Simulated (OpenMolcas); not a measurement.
# Single-point calculation of SO3 (part 1 of 2)

- system: SO3 (sulfur trioxide), SMILES O=S(=O)=O
- method: HF/cc-pCVTZ, RHF, PCM solvent cyclohexane (OpenMolcas 26.06)

The geometry comes from this level: GFN2-xTB.

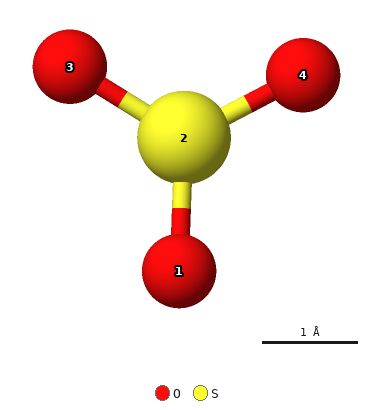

Fig. 1: The structure (ball-and-stick view, seen on its broad side; atoms are numbered from 1 in the order of the input). Bond lengths as drawn: O–S 1.42 Å.

### The input
```
&GATEWAY
 BasLib=$CurrDir
 BasisSet
 O.cc-pCVTZ....
 O1 -1.120230 -0.683760 0.536200 angstrom
 O3 1.307630 -0.327510 0.440320 angstrom
 O4 -0.187450 1.011420 -0.976150 angstrom
 End of Basis
 BasisSet
 S.cc-pCVTZ....
 S2 0.000050 -0.000150 -0.000380 angstrom
 End of Basis
 RICD
 RF-Input
 PCM-Model
 Solvent=cyclohexane
 End of RF-Input

&SEWARD

&SCF
 Fermi=4
 PrOrbitals=1 2
```

Machine: 1 thread of Intel Xeon (Sapphire Rapids), 16 GiB of memory available, shared host.

Command:
```bash
export MOLCAS_MEM=1860
pymolcas job.input > job.log
```

### Output
```
--- Start Module: gateway ---

                                              &GATEWAY

                       available to each process: 1.9 GB of memory, 1 thread

 Basis Set     1 Label: O.CC-PCVTZ....
 Basis set is read from library:.
 basistype.tbl is not found

 Basis Set     2 Label: S.CC-PCVTZ....
 Basis set is read from library:.
 basistype.tbl is not found

++    Symmetry information:
      ---------------------

                    Character Table for C1

                             E
                    a        1  x, y, xy, Rz, z, xz, Ry, yz, Rx, I
--

++    Basis set information:
      ----------------------

      Basis set label: O.CC-PCVTZ.........

      Electronic valence basis set:
      ------------------
      Associated Effective Charge   8.000000 au
      Associated Actual Charge      8.000000 au
      Nuclear Model: Point charge

      Shell  nPrim  nBasis  Cartesian Spherical Contaminant
         s      12       6        X
         p       7       5        X
         d       3       3                 X
         f       1       1                 X

      Basis set label: S.CC-PCVTZ.........

      Electronic valence basis set:
      ------------------
      Associated Effective Charge  16.000000 au
      Associated Actual Charge     16.000000 au
      Nuclear Model: Point charge

      Shell  nPrim  nBasis  Cartesian Spherical Contaminant
         s      17       7        X
         p      11       6        X
         d       4       4                 X
         f       2       2                 X
--

++    Molecular structure info:
      -------------------------

                    ************************************************
                    **** Cartesian Coordinates / bohr, angstrom ****
                    ************************************************

     Center  Label                x              y              z                     x              y              z
        1      O1              -2.116928      -1.292119       1.013271             -1.120230      -0.683760       0.536200
        2      O3               2.471063      -0.618904       0.832084              1.307630      -0.327510       0.440320
        3      O4              -0.354229       1.911307      -1.844656             -0.187450       1.011420      -0.976150
        4      S2               0.000094      -0.000283      -0.000718              0.000050      -0.000150      -0.000380

                    ***************************************
                    *    InterNuclear Distances / bohr    *
                    ***************************************

               1 O1            2 O3            3 O4            4 S2
    1 O1       0.000000
    2 O3       4.640658        0.000000
    3 O4       4.640775        4.642109        0.000000
    4 S2       2.679328        2.679913        2.679521        0.000000

                    *******************************************
                    *    InterNuclear Distances / angstrom    *
                    *******************************************

               1 O1            2 O3            3 O4            4 S2
    1 O1       0.000000
    2 O3       2.455730        0.000000
    3 O4       2.455792        2.456499        0.000000
    4 S2       1.417839        1.418149        1.417941        0.000000

                    **************************************
                    *    Valence Bond Angles / degree    *
                    **************************************
                          Atom centers                 Phi
                      1 O1       4 S2       2 O3       119.98
                      1 O1       4 S2       3 O4       119.99
                      2 O3       4 S2       3 O4       120.03
--

            Nuclear Potential Energy            184.67444338 au

--- Stop Module: gateway /rc=_RC_ALL_IS_WELL_ ---
--- Module gateway spent 1 second ---

--- Start Module: seward ---

                                              &SEWARD

                       available to each process: 1.9 GB of memory, 1 thread

               SEWARD will generate:
                  Multipole Moment integrals up to order  2
                  Kinetic Energy integrals
                  Nuclear Attraction integrals (point charge)
                  One-Electron Hamiltonian integrals
                  Velocity integrals
                  Reaction Field integrals (PCM)
                  Orbital angular momentum around (  0.0000  -0.0001  -0.0001 )
                  Velocity quadrupole around (  0.0000  -0.0001  -0.0001 )
                  RI decomposed two-electron repulsion integrals stored Cholesky style
                   - acCD auxiliary basis
                   - CD Threshold:   1.00E-04

                   Integrals are discarded if absolute value <: 1.00E-14
                   Integral cutoff threshold is set to       <: 1.00E-16

            Nuclear Potential Energy            184.67444338 au

      Basis set specifications :
      Symmetry species         a
      Basis functions          188

--- Stop Module: seward /rc=_RC_ALL_IS_WELL_ ---
--- Module seward spent 4 seconds ---

--- Start Module: scf ---

                                                &SCF

                       available to each process: 1.9 GB of memory, 1 thread

++    Input section:
      --------------

      Header of the integral files:

      Cartesian coordinates in angstrom:
      -----------------------------------------------------
      No.  Label        X            Y            Z
      -----------------------------------------------------
       1   O1        -1.12023000  -0.68376000   0.53620000
       2   O3         1.30763000  -0.32751000   0.44032000
       3   O4        -0.18745000   1.01142000  -0.97615000
       4   S2         0.00005000  -0.00015000  -0.00038000
      -----------------------------------------------------
      Nuclear repulsion energy =  184.67444338
--

++    Orbital specifications:
      -----------------------

      Symmetry species               1
                                     a
      Frozen orbitals                0
      Aufbau                        20
      Start temperature = 1.000
      End temperature   = 0.060
      Temperature Factor= 0.730
      Deleted orbitals               0
      Total number of orbitals     188
      Number of basis functions    188
--

      Molecular charge                           0.000

      Polarizable Continuum Model (PCM) activated
      Solvent: cyclohexane
      Version: Dielectric
      Average area for surface element on the cavity boundary: 0.4000 angstrom^2
      Minimum radius for added spheres: 0.2000 angstrom
      Calculation type: equilibrium

++    Optimization specifications:
      ----------------------------

      SCF Algorithm: LK-RI/DF
      LK screening threshold:                     4.50E-02
      Local-Exchange (LK) algorithm.
       - the density matrix is decomposed
      The actual AO density is used
      Number of density matrices in core                 5
      Maximum number of NDDO SCF iterations            400
      Maximum number of HF SCF iterations              400
      Threshold for SCF energy change             1.00E-09
      Threshold for density matrix                1.00E-04
      Threshold for Fock matrix                   1.50E-04
      Threshold for linear dependence             1.00E-09
      Threshold at which DIIS is turned on        1.50E-01
      Maximum depth in the DIIS procedure                5
      Maximum depth in the BFGS Hessian update          30
      Threshold at which QNR/C2DIIS is turned on  7.50E-02
      Threshold for Norm(delta) (QNR/C2DIIS)      1.00E-03
      All orbitals punched on: SCFORB
--

      Detected guessorb starting orbitals

++ Convergence information
                                   SCF        iterations: Energy and convergence statistics

Iter     Tot. SCF        One-elec.       Two-elec.     Energy      Max Dij or  Max Fij      DNorm      TNorm      AccCon     Time
         Energy          Energy          Energy        Change      Delta Norm                                                in Sec.
   1  -615.081244897 -1069.396875753   343.504331238   0.00E+00    1.39E-01*   2.11E+01*    2.24E+01   2.86E+02   None         3.
   2  -606.050623368 -1044.084466554   327.222543568   9.03E+00*   1.39E-01*   9.47E-13     7.98E+01   2.78E+02   EDIIS        3.
   3  -611.316477237 -1053.376676567   331.248899712  -5.27E+00*   1.39E-01*   3.53E-13     5.45E+01   2.80E+02   EDIIS        3.
   4  -615.277243180 -1061.888931477   335.800388679  -3.96E+00*   9.21E-02*   8.83E-02*    3.50E+01   2.82E+02   EDIIS        3.
   5  -618.538608456 -1072.937409016   343.587500942  -3.26E+00*   1.75E-01*   1.22E-01*    1.82E+01   2.86E+02   EDIIS        2.
   6  -619.913868918 -1072.911761910   342.186593374  -1.38E+00*   1.17E-01*   9.25E-02*    1.58E+01   2.85E+02   EDIIS        2.
   7  -621.238602129 -1075.911254911   343.861353164  -1.32E+00*   1.59E-01*   1.08E-01*    1.02E+01   2.86E+02   EDIIS        2.
   8  -621.691253216 -1076.366111319   343.863558485  -4.53E-01*   1.34E-01*   9.31E-02*    9.27E+00   2.86E+02   EDIIS        2.
   9  -622.041066720 -1076.347503586   343.495137248  -3.50E-01*   1.41E-01*   8.44E-02*    9.12E+00   2.86E+02   EDIIS        1.
  10  -622.123718988 -1076.833350649   343.898332043  -8.27E-02*   1.05E-01*   7.14E-02*    9.04E+00   2.86E+02   EDIIS        1.
  11  -622.156193103 -1076.512659269   343.545166548  -3.25E-02*   8.38E-02*   5.29E-02*    9.12E+00   2.86E+02   EDIIS        1.
  12  -622.162643040 -1076.788288176   343.814345518  -6.45E-03*   2.00E-02*   2.99E-02*    9.07E+00   2.86E+02   EDIIS        1.

       Fermi aufbau procedure completed!
      nOcc=   20

  13  -622.169261942 -1076.634341205   343.653779645  -6.62E-03*   1.10E-03*   3.83E-03*    9.10E+00   2.86E+02   c2DIIS       1.
  14  -622.169690168 -1076.668633352   343.687643566  -4.28E-04*   6.42E-04    2.46E-04*    9.09E+00   2.86E+02   QNRc2DIIS    1.
  15  -622.169691577 -1076.669721351   343.688730156  -1.41E-06*   5.55E-04    1.21E-04     9.09E+00   2.86E+02   QNRc2DIIS    1.
  16  -622.169691903 -1076.670194744   343.689203223  -3.26E-07*   7.77E-05    4.73E-05     9.09E+00   2.86E+02   QNRc2DIIS    1.
  17  -622.169691928 -1076.670299187   343.689307641  -2.52E-08*   2.17E-05    9.28E-06     9.09E+00   2.86E+02   QNRc2DIIS    1.
  18  -622.169691929 -1076.670294892   343.689303346  -5.90E-10    3.30E-06    1.72E-06     9.09E+00   2.86E+02   QNRc2DIIS    1.

       Convergence after  18 Iterations
--

 *****************************************************************************************************************************
 *                                             SCF/KS-DFT Program, Final results                                             *
 *                                                       Final Results                                                       *
 *****************************************************************************************************************************

::    Total SCF energy                               -622.1696919287
      One-electron energy                           -1076.6702948923
      Two-electron energy                             343.6893033457
      Nuclear repulsion energy                        110.8112996179
      Kinetic energy (interpolated)                   621.7009495012
      Virial theorem                                    1.0007539677
      Total spin, S(S+1)                                0.0000000000
      Total spin, S                                     0.0000000000
      Max non-diagonal density matrix element           0.0000030819
      Max non-diagonal Fock matrix element              0.0000007691

      All orbitals with orbital energies smaller than  E(LUMO)+0.5 are printed

++    Molecular orbitals:
      -------------------

      Title: SCF orbitals

      Molecular orbitals for symmetry species 1: a
```

The OpenMolcas run behind this (4 atoms in its input) took 39 s of wall time on one thread of Intel Xeon Platinum 8488C (Sapphire Rapids). The machine was shared, so the time is rough.
